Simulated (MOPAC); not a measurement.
**Frequency calculation, with input and output: CH2F2O**

The run: frequency calculation of CH2F2O. Method and program: PM6-D3, closed shell, dispersion D3 (MOPAC 23.2.5).

The geometry was optimised with PM6-D3.

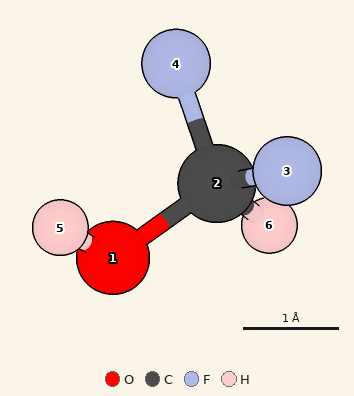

*The input geometry (ball-and-stick view, seen at a tilt; atoms are numbered from 1 in the order of the input).*

### The input (input.mop)
```
PM6-D3 FORCE THERMO(298,398,100) AUX(PRECISION=6) T=10M THREADS=1
frequencies of CH2F2O
OC(F)F
O      0.091331 +1     0.977376 +1    -0.444782 +1
C      0.075157 +1    -0.136539 +1     0.362674 +1
F      0.844939 +1    -1.087052 +1    -0.210842 +1
F     -1.158546 +1    -0.683914 +1     0.304785 +1
H     -0.180681 +1     0.820712 +1    -1.381145 +1
H      0.394967 +1     0.142939 +1     1.386788 +1
```

Launched with:
```bash
mopac input.mop
```

### Output
```
MOPAC v23.2.5
PM6-D3 CALCULATION RESULTS

 *  PM6-D3     - CORRECT DISPERSION USING D3 METHOD
 *  FORCE      - FORCE CALCULATION SPECIFIED
 *  THREADS=1  - MULTI-THREADING NOT USED
 *  AUX        - OUTPUT AUXILIARY INFORMATION
 *  THERMO     - THERMODYNAMIC QUANTITIES TO BE CALCULATED
PM6-D3 FORCE THERMO(298,398,100) AUX(PRECISION=6) T=10M THREADS=1
 frequencies of CH2F2O
 OC(F)F
   ATOM   CHEMICAL          X               Y               Z
  NUMBER   SYMBOL      (ANGSTROMS)     (ANGSTROMS)     (ANGSTROMS)

     1       O          0.09133100  *   0.97737600  *  -0.44478200  *
     2       C          0.07515700  *  -0.13653900  *   0.36267400  *
     3       F          0.84493900  *  -1.08705200  *  -0.21084200  *
     4       F         -1.15854600  *  -0.68391400  *   0.30478500  *
     5       H         -0.18068100  *   0.82071200  *  -1.38114500  *
     6       H          0.39496700  *   0.14293900  *   1.38678800  *

          CARTESIAN COORDINATES

    NO.       ATOM           X           Y           Z

     1         O          0.0913      0.9774     -0.4448
     2         C          0.0752     -0.1365      0.3627
     3         F          0.8449     -1.0871     -0.2108
     4         F         -1.1585     -0.6839      0.3048
     5         H         -0.1807      0.8207     -1.3811
     6         H          0.3950      0.1429      1.3868

           Empirical Formula: C H2 O F2  =     6 atoms

      MOLECULAR POINT GROUP   :   Cs

      RHF CALCULATION, NO. OF DOUBLY OCCUPIED LEVELS = 13

          HEAT OF FORMATION =    -163.938593 KCALS/MOLE

          CARTESIAN COORDINATE DERIVATIVES

   NUMBER  ATOM         X            Y            Z

     1       O     -0.009038    -0.018241    -0.006849
     2       C      0.005907     0.040317    -0.031198
     3       F      0.008298    -0.019720    -0.003167
     4       F     -0.006673     0.006811     0.016248
     5       H      0.004234    -0.000467     0.009872
     6       H     -0.002728    -0.008701     0.015093

 DIPOLE           X         Y         Z       TOTAL
 POINT-CHG.    -0.069    -0.544     0.785     0.958
 HYBRID        -0.217     0.338    -0.487     0.631
 SUM           -0.286    -0.206     0.299     0.462

          GRADIENT NORM =   0.06591

          MOLECULAR WEIGHT =   68.02

          ROTATIONAL CONSTANTS IN CM(-1)

          A =    0.34864642   B =    0.33246141   C =    0.19432137

           PRINCIPAL MOMENTS OF INERTIA IN UNITS OF 10**(-40)*GRAM-CM**2

          A =       80.2898   B =       84.1985   C =      144.0539

          ORIENTATION OF MOLECULE IN FORCE CALCULATION

    NO.       ATOM         X         Y         Z

     1          O      -1.2679   -0.2316    0.3338
     2          C       0.1080   -0.2316    0.3338
     3          F       0.5319    1.0511    0.3338
     4          F       0.5317   -0.6805   -0.8679
     5          H      -1.6874    0.2786   -0.4004
     6          H       0.4790   -0.8273    1.1921

    FIRST DERIVATIVES WILL BE USED IN THE CALCULATION OF SECOND DERIVATIVES

          ESTIMATED TIME TO COMPLETE CALCULATION =        0.28 SECONDS

    FOR POINT-GROUP Cs   THERE ARE   2 UNIQUE SYMMETRY FUNCTIONS.

 STEP:   1 TIME =     0.00 SECS, INTEGRAL =      0.00 TIME LEFT:    600.00
 STEP:   2 TIME =     0.00 SECS, INTEGRAL =      0.00 TIME LEFT:    600.00
 STEP:   3 TIME =     0.01 SECS, INTEGRAL =      0.01 TIME LEFT:    599.99
 STEP:   4 TIME =     0.00 SECS, INTEGRAL =      0.01 TIME LEFT:    599.99
 STEP:   5 TIME =     0.01 SECS, INTEGRAL =      0.02 TIME LEFT:    599.98
 STEP:   6 TIME =     0.00 SECS, INTEGRAL =      0.02 TIME LEFT:    599.98
 STEP:   7 TIME =     0.00 SECS, INTEGRAL =      0.02 TIME LEFT:    599.98
 STEP:   8 TIME =     0.01 SECS, INTEGRAL =      0.02 TIME LEFT:    599.98
 STEP:   9 TIME =     0.00 SECS, INTEGRAL =      0.02 TIME LEFT:    599.98
 STEP:  10                       INTEGRAL =      0.02 TIME LEFT:    599.98
 STEP:  11                       INTEGRAL =      0.02 TIME LEFT:    599.98
 STEP:  12                       INTEGRAL =      0.02 TIME LEFT:    599.98
 STEP:  13 TIME =     0.00 SECS, INTEGRAL =      0.02 TIME LEFT:    599.98
 STEP:  14 TIME =     0.01 SECS, INTEGRAL =      0.03 TIME LEFT:    599.97
 STEP:  15 TIME =     0.00 SECS, INTEGRAL =      0.03 TIME LEFT:    599.97
 STEP:  16 TIME =     0.00 SECS, INTEGRAL =      0.03 TIME LEFT:    599.97
 STEP:  17 TIME =     0.01 SECS, INTEGRAL =      0.04 TIME LEFT:    599.96
 STEP:  18 TIME =     0.00 SECS, INTEGRAL =      0.04 TIME LEFT:    599.96

(To convert to Hartree/Bohr^2, multiply by (10^(-21) x N x a0^2)/(4.184 x 627.51) =  0.0642)

           FORCE MATRIX IN MILLIDYNES/ANGSTROM

                  O  1       C  2       F  3       F  4       H  5       H  6
 ------------------------------------------------------------------------------
     O    1   8.328661
     C    2   4.643164  13.704214
     F    3   1.253797   5.429861   7.516038
     F    4   1.255559   5.429443   1.559029   7.516038
     H    5   3.089667   1.015385   0.086545   0.086785   3.671593
     H    6   0.704507   3.126372   0.616042   0.615369   0.112108   4.041384

          HEAT OF FORMATION =    -163.938593 KCALS/MOLE

          ZERO POINT ENERGY      20.168 KCAL/MOL

           NORMAL COORDINATE ANALYSIS (Total motion = 1 Angstrom)

   Root No.       1         2         3         4         5         6         7         8

                 1 A"      2 A"      1 A'      2 A'      3 A'      3 A"      4 A'      4 A"

                 382.7     433.1     463.1     587.0    1027.4    1098.6    1139.0    1237.4

   x  O    1    0.0000   -0.0001   -0.1190    0.0640    0.1041    0.0000    0.0154    0.0000
   y  O    1   -0.0094    0.1804   -0.0463    0.0358    0.0156    0.0044    0.0113   -0.0051
   z  O    1   -0.0066    0.1253    0.0665   -0.0516   -0.0225    0.0031   -0.0164   -0.0035
   x  C    2    0.0000    0.0001   -0.1154    0.0598   -0.0261   -0.0000   -0.0214   -0.0002
   y  C    2   -0.0130   -0.0942   -0.0133   -0.0964    0.0257    0.0226    0.0551    0.2755
   z  C    2   -0.0090   -0.0654    0.0191    0.1389   -0.0370    0.0157   -0.0794    0.1912
   x  F    3   -0.0364   -0.1315    0.0963   -0.0555   -0.0180   -0.0112   -0.0136   -0.0362
   y  F    3   -0.0018   -0.0564   -0.0812   -0.0640   -0.0344   -0.0524   -0.0753   -0.1061
   z  F    3   -0.0167    0.0001   -0.1121   -0.0759   -0.0035    0.0165    0.0046   -0.0084
   x  F    4    0.0365    0.1315    0.0961   -0.0554   -0.0179    0.0112   -0.0136    0.0362
   y  F    4   -0.0162   -0.0195    0.1335    0.0935    0.0154   -0.0029    0.0220   -0.0449
   z  F    4    0.0042   -0.0528    0.0370    0.0334    0.0310   -0.0548    0.0721   -0.0965
   x  H    5   -0.0004    0.0001   -0.1813    0.2912   -0.3312   -0.0000   -0.0599    0.0000
   y  H    5    0.6882   -0.1716   -0.0631    0.1054   -0.1446    0.0409   -0.0085   -0.0217
   z  H    5    0.4778   -0.1191    0.0907   -0.1517    0.2079    0.0284    0.0122   -0.0150
   x  H    6    0.0000    0.0001   -0.1819    0.0710   -0.3339   -0.0004    0.5848    0.0002
   y  H    6   -0.0449   -0.1402   -0.0291   -0.0810   -0.0505    0.6614    0.1758   -0.3346
   z  H    6   -0.0311   -0.0974    0.0417    0.1167    0.0725    0.4592   -0.2527   -0.2323

   Root No.       9        10        11        12

                 5 A'      6 A'      7 A'      8 A'

                1250.1    1331.2    2514.6    2643.6

   x  O    1   -0.1312    0.0306   -0.0253   -0.0050
   y  O    1    0.0024   -0.0300    0.0221    0.0026
   z  O    1   -0.0036    0.0432   -0.0319   -0.0037
   x  C    2    0.2849   -0.0288   -0.0069   -0.0220
   y  C    2    0.0573    0.0554    0.0014    0.0346
   z  C    2   -0.0823   -0.0798   -0.0021   -0.0498
   x  F    3   -0.0236   -0.0088    0.0005   -0.0001
   y  F    3   -0.0546   -0.0252    0.0001    0.0014
   z  F    3   -0.0020    0.0012   -0.0001   -0.0010
   x  F    4   -0.0237   -0.0088    0.0005   -0.0001
   y  F    4    0.0210    0.0077    0.0001    0.0004
   z  F    4    0.0504    0.0240   -0.0001   -0.0017
   x  H    5   -0.1498    0.4523    0.4896    0.0403
   y  H    5   -0.0314    0.1483   -0.4111   -0.0279
   z  H    5    0.0450   -0.2133    0.5925    0.0402
   x  H    6   -0.2704   -0.2628   -0.0228    0.3047
   y  H    6   -0.0567   -0.0032    0.0400   -0.4596
   z  H    6    0.0813    0.0043   -0.0576    0.6623

           MASS-WEIGHTED COORDINATE ANALYSIS (NORMAL COORDINATES)

   Root No.       1         2         3         4         5         6         7         8

                 1 A"      2 A"      1 A'      2 A'      3 A'      3 A"      4 A'      4 A"

                 382.7     433.1     463.1     587.0    1027.4    1098.6    1139.0    1237.4

   x  O    1    0.0000   -0.0004   -0.3695    0.2386    0.5511    0.0000    0.0690    0.0000
   y  O    1   -0.0429    0.5409   -0.1436    0.1334    0.0827    0.0198    0.0509   -0.0143
   z  O    1   -0.0298    0.3755    0.2066   -0.1924   -0.1188    0.0139   -0.0734   -0.0099
   x  C    2    0.0000    0.0001   -0.3104    0.1931   -0.1196   -0.0000   -0.0833   -0.0004
   y  C    2   -0.0511   -0.2447   -0.0359   -0.3113    0.1178    0.0886    0.2142    0.6751
   z  C    2   -0.0355   -0.1699    0.0514    0.4485   -0.1698    0.0615   -0.3087    0.4687
   x  F    3   -0.1802   -0.4294    0.3257   -0.2253   -0.1036   -0.0551   -0.0666   -0.1115
   y  F    3   -0.0087   -0.1842   -0.2747   -0.2600   -0.1984   -0.2577   -0.3680   -0.3271
   z  F    3   -0.0825    0.0004   -0.3793   -0.3083   -0.0204    0.0809    0.0226   -0.0258
   x  F    4    0.1803    0.4295    0.3253   -0.2252   -0.1035    0.0552   -0.0667    0.1117
   y  F    4   -0.0802   -0.0636    0.4516    0.3798    0.0885   -0.0141    0.1076   -0.1383
   z  F    4    0.0209   -0.1724    0.1251    0.1358    0.1787   -0.2698    0.3526   -0.2975
   x  H    5   -0.0005    0.0001   -0.1413    0.2724   -0.4400   -0.0000   -0.0674    0.0000
   y  H    5    0.7840   -0.1291   -0.0492    0.0986   -0.1921    0.0463   -0.0096   -0.0154
   z  H    5    0.5443   -0.0896    0.0707   -0.1419    0.2762    0.0322    0.0138   -0.0107
   x  H    6    0.0000    0.0001   -0.1418    0.0664   -0.4436   -0.0004    0.6584    0.0002
   y  H    6   -0.0511   -0.1055   -0.0227   -0.0758   -0.0671    0.7495    0.1979   -0.2376
   z  H    6   -0.0355   -0.0732    0.0325    0.1092    0.0963    0.5204   -0.2845   -0.1649

   Root No.       9        10        11        12

                 5 A'      6 A'      7 A'      8 A'

                1250.1    1331.2    2514.6    2643.6

   x  O    1   -0.4129    0.1646   -0.1129   -0.0223
   y  O    1    0.0076   -0.1613    0.0986    0.0116
   z  O    1   -0.0114    0.2323   -0.1422   -0.0167
   x  C    2    0.7769   -0.1343   -0.0265   -0.0850
   y  C    2    0.1563    0.2581    0.0055    0.1338
   z  C    2   -0.2245   -0.3718   -0.0079   -0.1927
   x  F    3   -0.0811   -0.0517    0.0022   -0.0005
   y  F    3   -0.1872   -0.1474    0.0003    0.0069
   z  F    3   -0.0069    0.0068   -0.0005   -0.0047
   x  F    4   -0.0813   -0.0515    0.0023   -0.0005
   y  F    4    0.0719    0.0451    0.0003    0.0020
   z  F    4    0.1729    0.1405   -0.0004   -0.0080
   x  H    5   -0.1183    0.6103    0.5474    0.0452
   y  H    5   -0.0248    0.2001   -0.4596   -0.0313
   z  H    5    0.0356   -0.2878    0.6624    0.0451
   x  H    6   -0.2136   -0.3546   -0.0255    0.3413
   y  H    6   -0.0448   -0.0043    0.0447   -0.5148
   z  H    6    0.0642    0.0058   -0.0644    0.7417

          DESCRIPTION OF VIBRATIONS

 VIBRATION          1    1A"         ATOM PAIR     ENERGY CONTRIBUTION    RADIAL
 FREQUENCY           382.71         O 1 -- H 5         +80.2% ( 95.1%)      0.0%
 TRANSITION DIPOLE   0.9435         F 3 -- F 4          +5.8% ( 25.6%)      0.0%
 TRAVEL (Ang.)       0.4436         C 2 -- H 6          +4.0% ( 21.4%)      0.1%
 REDUCED MASS        0.8953         C 2 -- F 4          +3.8% ( 20.6%)      0.7%
 EFFECTIVE MASS      1.9627
 FORCE CONSTANT      0.0773

 VIBRATION          2    2A"         ATOM PAIR     ENERGY CONTRIBUTION    RADIAL
 FREQUENCY           433.12         O 1 -- C 2         +25.1% ( 90.0%)      0.0%
 TRANSITION DIPOLE   1.8158         F 3 -- F 4         +22.4% ( 85.0%)      0.0%
 TRAVEL (Ang.)       0.1780         C 2 -- H 6         +15.7% ( 71.2%)      0.0%
 REDUCED MASS        4.9130         C 2 -- F 4         +14.7% ( 69.0%)      2.7%
 EFFECTIVE MASS     17.4023         C 2 -- F 3         +14.7% ( 69.0%)      2.8%
 FORCE CONSTANT      0.5430

 VIBRATION          3    1A'         ATOM PAIR     ENERGY CONTRIBUTION    RADIAL
 FREQUENCY           463.05         F 3 -- F 4         +19.0% ( 82.7%)    100.0%
 TRANSITION DIPOLE   0.9991         C 2 -- F 3         +19.0% ( 82.6%)      0.1%
 TRAVEL (Ang.)       0.1745         C 2 -- F 4         +19.0% ( 82.6%)      0.1%
 REDUCED MASS        4.7848         O 1 -- H 5         +15.0% ( 73.4%)      3.5%
 EFFECTIVE MASS     18.5490         C 2 -- H 6         +14.7% ( 72.7%)      4.1%
 FORCE CONSTANT      0.6045         O 1 -- C 2         +13.3% ( 69.3%)      8.9%

 VIBRATION          4    2A'         ATOM PAIR     ENERGY CONTRIBUTION    RADIAL
 FREQUENCY           586.98         O 1 -- C 2         +23.6% (113.1%)      0.3%
 TRANSITION DIPOLE   0.9876         C 2 -- F 4         +21.5% (107.8%)      0.9%
 TRAVEL (Ang.)       0.1868         C 2 -- F 3         +21.5% (107.8%)      0.9%
 REDUCED MASS        3.2921         C 2 -- H 6         +15.6% ( 91.9%)     99.8%
 EFFECTIVE MASS     18.4841         F 3 -- F 4         +10.9% ( 76.9%)    100.0%
 FORCE CONSTANT      0.6683

 VIBRATION          5    3A'         ATOM PAIR     ENERGY CONTRIBUTION    RADIAL
 FREQUENCY          1027.37         O 1 -- H 5         +40.7% ( 80.1%)      0.0%
 TRANSITION DIPOLE   0.7648         O 1 -- C 2         +21.9% ( 58.8%)     99.2%
 TRAVEL (Ang.)       0.1829         C 2 -- H 6         +18.0% ( 53.2%)     18.5%
 REDUCED MASS        1.9615         C 2 -- F 4          +7.5% ( 34.3%)     71.1%
 EFFECTIVE MASS      8.3951
 FORCE CONSTANT      1.2198

 VIBRATION          6    3A"         ATOM PAIR     ENERGY CONTRIBUTION    RADIAL
 FREQUENCY          1098.57         C 2 -- H 6         +78.0% ( 86.9%)      0.0%
 TRANSITION DIPOLE   0.3405         C 2 -- F 4          +7.0% ( 26.1%)     97.1%
 TRAVEL (Ang.)       0.2583         C 2 -- F 3          +7.0% ( 26.1%)     97.1%
 REDUCED MASS        0.9199         F 3 -- F 4          +6.8% ( 25.7%)      0.0%
 EFFECTIVE MASS      3.2496
 FORCE CONSTANT      0.6541

 VIBRATION          7    4A'         ATOM PAIR     ENERGY CONTRIBUTION    RADIAL
 FREQUENCY          1139.01         C 2 -- H 6         +40.1% ( 76.3%)     13.8%
 TRANSITION DIPOLE   0.4534         C 2 -- F 3         +19.3% ( 52.9%)     66.8%
 TRAVEL (Ang.)       0.2115         C 2 -- F 4         +19.3% ( 52.9%)     66.8%
 REDUCED MASS        1.3234         F 3 -- F 4         +10.9% ( 39.9%)    100.0%
 EFFECTIVE MASS      7.6457
 FORCE CONSTANT      1.0116

 VIBRATION          8    4A"         ATOM PAIR     ENERGY CONTRIBUTION    RADIAL
 FREQUENCY          1237.42         C 2 -- F 4         +27.1% ( 83.1%)     77.2%
 TRANSITION DIPOLE   2.9167         C 2 -- F 3         +27.1% ( 83.1%)     77.1%
 TRAVEL (Ang.)       0.0950         C 2 -- H 6         +23.8% ( 77.8%)      0.0%
 REDUCED MASS        6.0363         O 1 -- C 2         +18.5% ( 68.6%)      0.0%
 EFFECTIVE MASS     12.5837
 FORCE CONSTANT      5.4457

 VIBRATION          9    5A'         ATOM PAIR     ENERGY CONTRIBUTION    RADIAL
 FREQUENCY          1250.09         O 1 -- C 2         +30.2% ( 88.2%)     95.4%
 TRANSITION DIPOLE   3.6997         C 2 -- H 6         +22.1% ( 75.4%)      0.0%
 TRAVEL (Ang.)       0.0943         C 2 -- F 3         +21.3% ( 74.1%)     39.3%
 REDUCED MASS        6.0621         C 2 -- F 4         +21.3% ( 74.1%)     39.2%
 EFFECTIVE MASS     12.4143
 FORCE CONSTANT      5.5816

 VIBRATION         10    6A'         ATOM PAIR     ENERGY CONTRIBUTION    RADIAL
 FREQUENCY          1331.22         O 1 -- H 5         +36.6% ( 68.2%)     24.6%
 TRANSITION DIPOLE   0.6739         O 1 -- C 2         +17.5% ( 47.3%)     14.2%
 TRAVEL (Ang.)       0.2180         C 2 -- H 6         +15.2% ( 43.9%)     49.7%
 REDUCED MASS        1.0661         C 2 -- F 4         +14.6% ( 43.1%)     41.0%
 EFFECTIVE MASS      5.2824         C 2 -- F 3         +14.6% ( 43.1%)     41.0%
 FORCE CONSTANT      1.1131

 VIBRATION         11    7A'         ATOM PAIR     ENERGY CONTRIBUTION    RADIAL
 FREQUENCY          2514.59         O 1 -- H 5         +99.0% ( 99.6%)     97.6%
 TRANSITION DIPOLE   1.3125         C 2 -- H 6          +0.7% (  8.1%)     87.8%
 TRAVEL (Ang.)       0.1691         O 1 -- C 2          +0.3% (  5.9%)     21.8%
 REDUCED MASS        0.9383
 EFFECTIVE MASS      1.3005
 FORCE CONSTANT      3.4956

 VIBRATION         12    8A'         ATOM PAIR     ENERGY CONTRIBUTION    RADIAL
 FREQUENCY          2643.64         C 2 -- H 6         +96.5% ( 99.6%)    100.0%
 TRANSITION DIPOLE   0.7844         C 2 -- F 4          +1.0% ( 10.2%)     15.1%
 TRAVEL (Ang.)       0.1664         C 2 -- F 3          +1.0% ( 10.2%)     15.1%
 REDUCED MASS        0.9214         O 1 -- C 2          +1.0% ( 10.1%)      7.9%
 EFFECTIVE MASS      1.3808
 FORCE CONSTANT      3.7941

      SYMMETRY NUMBER FOR POINT-GROUP Cs  =  1

          SYSTEM IS A GROUND STATE

 OC(F)F
 frequencies of CH2F2O

          MOLECULE IS NOT LINEAR

          THERE ARE 12 GENUINE VIBRATIONS IN THIS SYSTEM
          THIS THERMODYNAMICS CALCULATION IS LIMITED TO
          MOLECULES WHICH HAVE NO INTERNAL ROTATIONS

                    CALCULATED THERMODYNAMIC PROPERTIES
                                          *
   TEMP. (K)   PARTITION FUNCTION   H.O.F.    ENTHALPY  HEAT CAPACITY ENTROPY
                                   KCAL/MOL   CAL/MOLE    CAL/K/MOL  CAL/K/MOL

 298.00  VIB.     0.1648D+01                   716.1808     6.6618     3.3963
         ROT.     0.3520D+05                   888.2803     2.9808    23.7846
         INT.     0.5802D+05                  1604.4611     9.6426    27.1809
         TRA.     0.5424D+27                  1480.4672     4.9680    38.5672
         TOT.                     -163.939    3084.9283    14.6106    65.7481

 298.00  VIB.     0.1648D+01                   716.1808     6.6618     3.3963
         ROT.     0.3520D+05                   888.2803     2.9808    23.7846
         INT.     0.5802D+05                  1604.4611     9.6426    27.1809
         TRA.     0.5424D+27                  1480.4672     4.9680    38.5672
         TOT.                     -163.939    3084.9283    14.6106    65.7481

 398.00  VIB.     0.2584D+01                  1527.5329     9.5008     5.7242
         ROT.     0.5434D+05                  1186.3609     2.9808    24.6472
         INT.     0.1404D+06                  2713.8939    12.4816    30.3713
         TRA.     0.8372D+27                  1977.2682     4.9680    40.0047
         TOT.                     -162.332    4691.1621    17.4496    70.3761

   *: NOTE: HEATS OF FORMATION ARE RELATIVE TO THE
            ELEMENTS IN THEIR STANDARD STATE AT 298K
              (=  Standard Enthalpy of Formation).

            Hvib:  Zero-point energy is not included.
                   frequencies of less than zero cm-1 are not included.
            Hrot = (3/2)RT
            Htra = (3/2)RT + pV = (5/2)RT

            Heat capacity is Cp, not Cv

           FORCE CONSTANT IN CARTESIAN COORDINATES (Millidynes/A)

    ATOM   CHEMICAL       X               Y               Z
   NUMBER   SYMBOL  FORCE CONSTANT  FORCE CONSTANT  FORCE CONSTANT

      1       O        7.297637        1.749544        2.792262
      2       C        7.696823        7.844088        8.169600
      3       F        1.502813        6.725691        0.841318
      4       F        1.506238        1.787378        5.776208
      5       H        1.681141        0.922418        1.824731
      6       H        1.121232        1.598615        2.593009

 *                    *
 * JOB ENDED NORMALLY *
 *                    *

 TOTAL JOB TIME:             0.09 SECONDS

 == MOPAC DONE ==
```

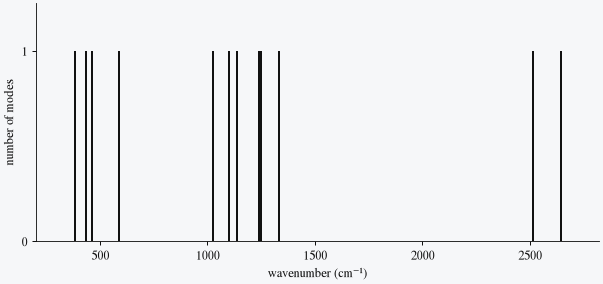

*Harmonic vibrational wavenumbers from the force constants; neighbouring modes closer than 10 cm⁻¹ are counted in one stick.*

12 modes from 383 to 2644 cm⁻¹, none imaginary.

### Summary

| quantity | value |
| --- | --- |
| outcome | converged |
| heat of formation | −163.94 kcal/mol |
| basis functions | 18 |
| zero-point energy | 0.032140 hartree |
| wavenumbers, lowest and highest | 383 and 2644 cm⁻¹ |
| hardware | 1 thread of Arm Neoverse N1, 16 GiB of memory available, shared host |
| peak memory | 0.073 GiB |

MOPAC's energies along a path are heats of formation.
